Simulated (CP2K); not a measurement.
# BNH3 (SMILES B[NH]): UB3LYP/6-31G(d) (spherical functions)

What is the vertical doublet–quartet gap of BNH3 at UB3LYP/6-31G* (spherical functions)? 

The results are computed with CP2K 2026.2.

3 further runs of the same task are left out: 3 set aside as unsound or not needed.

## (1) Starting point

BNH3: 5 atoms, total charge 0, spin state doublet. SMILES: `B[NH]`. The coordinates come from a PBE0-D4/def2-TZVP relaxation.

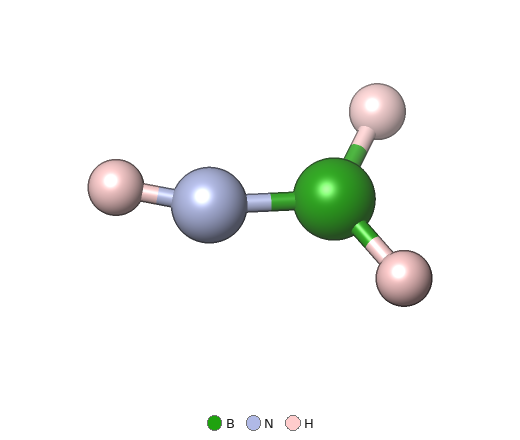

The structure, seen from a chosen angle (boron green, nitrogen light blue, hydrogen pink).

## (2) The energy at UB3LYP/6-31G(d) (spherical functions)

File calc.inp:

```
&GLOBAL
  PROJECT calc
  RUN_TYPE ENERGY
  PRINT_LEVEL MEDIUM
&END GLOBAL

&FORCE_EVAL
  METHOD QUICKSTEP
  &DFT
    BASIS_SET_FILE_NAME ./6_31gs.basis
    POTENTIAL_FILE_NAME POTENTIAL
    MULTIPLICITY 2
    SPIN_POLARIZED T
    &QS
      METHOD GAPW
      EPS_DEFAULT 1.0E-10
    &END QS
    &MGRID
      CUTOFF 280
      REL_CUTOFF 50
      NGRIDS 4
    &END MGRID
    ! no periodic images
    &POISSON
      PERIODIC NONE
      POISSON_SOLVER MULTIPOLE
    &END POISSON
    &SCF
      SCF_GUESS ATOMIC
      EPS_SCF 1.0E-07
      MAX_SCF 60
      ADDED_MOS 3
      &DIAGONALIZATION
        ALGORITHM STANDARD
      &END DIAGONALIZATION
      &MIXING
        METHOD DIRECT_P_MIXING
        ALPHA 0.4
      &END MIXING
    &END SCF
    ! exchange and correlation
    &XC
      &XC_FUNCTIONAL
        &HYB_GGA_XC_B3LYP
        &END HYB_GGA_XC_B3LYP
      &END XC_FUNCTIONAL
      &HF
        FRACTION 0.2
        &SCREENING
          EPS_SCHWARZ 1.0E-10
        &END SCREENING
        &MEMORY
          MAX_MEMORY 1050
        &END MEMORY
      &END HF
    &END XC
    ! extra output
    &PRINT
      &MOMENTS
        PERIODIC F
        REFERENCE COM
        MAX_MOMENT 1
      &END MOMENTS
      &MO ON
        ENERGIES T
        OCCUPATION_NUMBERS T
        NDIGITS 6
        &EACH
          QS_SCF 0
        &END EACH
        ADD_LAST NUMERIC
      &END MO
      &LOWDIN ON
      &END LOWDIN
      &HIRSHFELD OFF
      &END HIRSHFELD
    &END PRINT
  &END DFT
  ! atoms, cell and kinds
  &SUBSYS
    &CELL
      ABC 9.2 9.4 8.9
      PERIODIC NONE
    &END CELL
    &COORD
      B     -0.310800    -0.370100    -0.091600
      N      0.531200     0.655200    -0.019800
      H     -0.414800    -1.107400     0.862500
      H     -0.964100    -0.573100    -1.081900
      H      1.208400     1.321700     0.289300
    &END COORD
    &TOPOLOGY
      &CENTER_COORDINATES
      &END CENTER_COORDINATES
    &END TOPOLOGY
    &KIND B
      BASIS_SET 6-31Gs
      POTENTIAL ALL
      LEBEDEV_GRID 194
      RADIAL_GRID 100
    &END KIND
    &KIND N
      BASIS_SET 6-31Gs
      POTENTIAL ALL
      LEBEDEV_GRID 194
      RADIAL_GRID 100
    &END KIND
    &KIND H
      BASIS_SET 6-31Gs
      POTENTIAL ALL
      LEBEDEV_GRID 194
      RADIAL_GRID 100
    &END KIND
  &END SUBSYS
&END FORCE_EVAL
```

On the command line:

```
OMP_NUM_THREADS=1 cp2k.psmp -i calc.inp > calc.out 2>&1
```

The program printed:

```text
CP2K| version string:                                       CP2K version 2026.2
[...]
 GLOBAL| Method name                                                        CP2K
[...]
 GLOBAL| Run type                                                         ENERGY
[...]
 DFT| Spin unrestricted (spin-polarized) Kohn-Sham calculation               UKS
 DFT| Multiplicity                                                             2
[...]
 DFT| Charge                                                                   0
[...]
 FUNCTIONAL| HYB_GGA_XC_B3LYP:
[...]
 QS| Method:                                                                GAPW
[...]
 QS| Density cutoff [a.u.]:                                                140.0
[...]
 QS| Relative density cutoff [a.u.]:                                        25.0
[...]
                             - Atoms:                                          5
[...]
                             - Spherical basis functions:                     34
[...]
 Number of electrons:                                                          8
[...]
     1 P_Mix/Diag. 0.40E+00    3.0     0.41931962       -81.5070243744 -8.15E+01
[...]
    17 DIIS/Diag.  0.14E-06    2.5     0.00000009       -81.3522447201 -4.26E-14
  *** SCF run converged in    17 steps ***
[...]
  Overlap energy of the core charge distribution:               0.00002876770144
  Self energy of the core charge distribution:                -68.28333642859970
  Core Hamiltonian energy:                                    -12.28994801849992
  Hartree energy:                                              25.82523815674341
  Exchange-correlation energy:                                 -3.92112559323458
  Hartree-Fock Exchange energy:                                -2.30775277198414
[...]
  Ideal and single determinant S**2 :                    0.750000       0.757244
[...]
                     Mulliken Population Analysis
 #  Atom  Element  Kind  Atomic population (alpha,beta) Net charge  Spin moment
       1     B        1         2.395172     2.555485     0.049343    -0.160313
       2     N        2         4.142627     3.230046    -0.372672     0.912581
       3     H        3         0.582139     0.426499    -0.008638     0.155640
       4     H        3         0.565341     0.443507    -0.008848     0.121833
       5     H        3         0.314721     0.344463     0.340816    -0.029742
 # Total charge and spin        8.000000     7.000000     0.000000     1.000000
[...]
  Dipole moment [Debye]
    X=  0.1059524E+01 Y=  0.1067439E+01 Z=  0.4454553E+00  Total=      1.5685814
 ENERGY| Total FORCE_EVAL ( QS ) energy [hartree]            -81.352244720071482
[...]
```

It took 46 s on 1 thread of Intel Xeon at 2.70GHz, shared host; peak memory 0.6 GiB.

## (3) The quartet at the same level

File molecule.xyz:

```xyz
5

B     -0.310800    -0.370100    -0.091600
N      0.531200     0.655200    -0.019800
H     -0.414800    -1.107400     0.862500
H     -0.964100    -0.573100    -1.081900
H      1.208400     1.321700     0.289300
```

File run.inp:

```
&FORCE_EVAL
 METHOD QS
 &DFT
  BASIS_SET_FILE_NAME ./6_31gs.basis
  POTENTIAL_FILE_NAME POTENTIAL
  MULTIPLICITY 4
  UKS T
  &QS
   METHOD GAPW
   EPS_DEFAULT 1.0E-10
  &END QS
  &MGRID
   CUTOFF 280
   REL_CUTOFF 50
   NGRIDS 4
  &END MGRID
  &POISSON
   PERIODIC NONE
   POISSON_SOLVER MULTIPOLE
  &END POISSON
  &SCF
   SCF_GUESS ATOMIC
   EPS_SCF 1.0E-07
   MAX_SCF 60
   ADDED_MOS 3
   &DIAGONALIZATION
    ALGORITHM STANDARD
   &END DIAGONALIZATION
   &MIXING
    METHOD DIRECT_P_MIXING
    ALPHA 0.4
   &END MIXING
  &END SCF
  &XC
   &XC_FUNCTIONAL
    &HYB_GGA_XC_B3LYP
    &END HYB_GGA_XC_B3LYP
   &END XC_FUNCTIONAL
   &HF
    FRACTION 0.2
    &SCREENING
     EPS_SCHWARZ 1.0E-10
    &END SCREENING
    &MEMORY
     MAX_MEMORY 1050
    &END MEMORY
   &END HF
  &END XC
  &PRINT
   &MOMENTS
    PERIODIC F
    REFERENCE COM
    MAX_MOMENT 1
   &END MOMENTS
   &MO ON
    ENERGIES T
    OCCUPATION_NUMBERS T
    NDIGITS 6
    &EACH
     QS_SCF 0
    &END EACH
    ADD_LAST NUMERIC
   &END MO
   &LOWDIN ON
   &END LOWDIN
   &HIRSHFELD OFF
   &END HIRSHFELD
  &END PRINT
 &END DFT
 &SUBSYS
  &CELL
   ABC 9.2 9.4 8.9
   PERIODIC NONE
  &END CELL
  &TOPOLOGY
   COORD_FILE_NAME molecule.xyz
   COORD_FILE_FORMAT XYZ
   &CENTER_COORDINATES
   &END CENTER_COORDINATES
  &END TOPOLOGY
  &KIND B
   BASIS_SET 6-31Gs
   POTENTIAL ALL
   LEBEDEV_GRID 194
   RADIAL_GRID 100
  &END KIND
  &KIND N
   BASIS_SET 6-31Gs
   POTENTIAL ALL
   LEBEDEV_GRID 194
   RADIAL_GRID 100
  &END KIND
  &KIND H
   BASIS_SET 6-31Gs
   POTENTIAL ALL
   LEBEDEV_GRID 194
   RADIAL_GRID 100
  &END KIND
 &END SUBSYS
&END FORCE_EVAL

&GLOBAL
 PROJECT_NAME run
 RUN_TYPE ENERGY
 PRINT_LEVEL MEDIUM
&END GLOBAL
```

On the command line:

```
OMP_NUM_THREADS=1 cp2k.psmp -i run.inp -o run.out
```

The program printed:

```text
CP2K| version string:                                       CP2K version 2026.2
[...]
 GLOBAL| Method name                                                        CP2K
[...]
 GLOBAL| Run type                                                         ENERGY
[...]
 DFT| Spin unrestricted (spin-polarized) Kohn-Sham calculation               UKS
 DFT| Multiplicity                                                             4
[...]
 DFT| Charge                                                                   0
[...]
 FUNCTIONAL| HYB_GGA_XC_B3LYP:
[...]
 QS| Method:                                                                GAPW
[...]
 QS| Density cutoff [a.u.]:                                                140.0
[...]
 QS| Relative density cutoff [a.u.]:                                        25.0
[...]
                             - Atoms:                                          5
[...]
                             - Spherical basis functions:                     34
[...]
 Number of electrons:                                                          9
[...]
     1 P_Mix/Diag. 0.40E+00    3.3     0.48004041       -81.6410258584 -8.16E+01
[...]
    15 DIIS/Diag.  0.13E-06    2.5     0.00000009       -81.1326782960  5.68E-14
  *** SCF run converged in    15 steps ***
[...]
  Overlap energy of the core charge distribution:               0.00002876770144
  Self energy of the core charge distribution:                -68.28333642859970
  Core Hamiltonian energy:                                    -12.10580347110076
  Hartree energy:                                              25.82165353217647
  Exchange-correlation energy:                                 -3.91374555745903
  Hartree-Fock Exchange energy:                                -2.31138586343584
[...]
  Ideal and single determinant S**2 :                    3.750000       3.758381
[...]
                     Mulliken Population Analysis
 #  Atom  Element  Kind  Atomic population (alpha,beta) Net charge  Spin moment
       1     B        1         3.224224     2.127607    -0.351831     1.096617
       2     N        2         4.377927     2.732192    -0.110119     1.645736
       3     H        3         0.569415     0.382768     0.047817     0.186648
       4     H        3         0.544867     0.412388     0.042745     0.132479
       5     H        3         0.283567     0.345046     0.371387    -0.061479
 # Total charge and spin        9.000000     6.000000    -0.000000     3.000000
[...]
  Dipole moment [Debye]
    X=  0.2401608E+01 Y=  0.2624770E+01 Z=  0.6743899E+00  Total=      3.6210414
 ENERGY| Total FORCE_EVAL ( QS ) energy [hartree]            -81.132678296034783
[...]
```

It took 41 s on 1 thread of Intel Xeon at 2.70GHz, shared host; peak memory 0.6 GiB.

## (4) Summary of results

Level: UB3LYP/6-31G* (spherical functions).

| quantity | value |
| --- | --- |
| doublet: total energy | -81.35224 Eh |
| doublet: dipole moment | 1.57 D |
| doublet: HOMO energy (highest over α and β) | -7.30 eV |
| doublet: LUMO energy (lowest over α and β) | -3.12 eV |
| doublet: ⟨S²⟩ | 0.757 |
| quartet: total energy | -81.13268 Eh |
| quartet: dipole moment | 3.62 D |
| quartet: HOMO energy (highest over α and β) | -2.05 eV |
| quartet: ⟨S²⟩ | 3.758 |
| vertical energy of the quartet above the doublet | 5.975 eV |

**Reading.** At this shape the quartet lies 5.97 eV (138 kcal/mol) above the doublet.
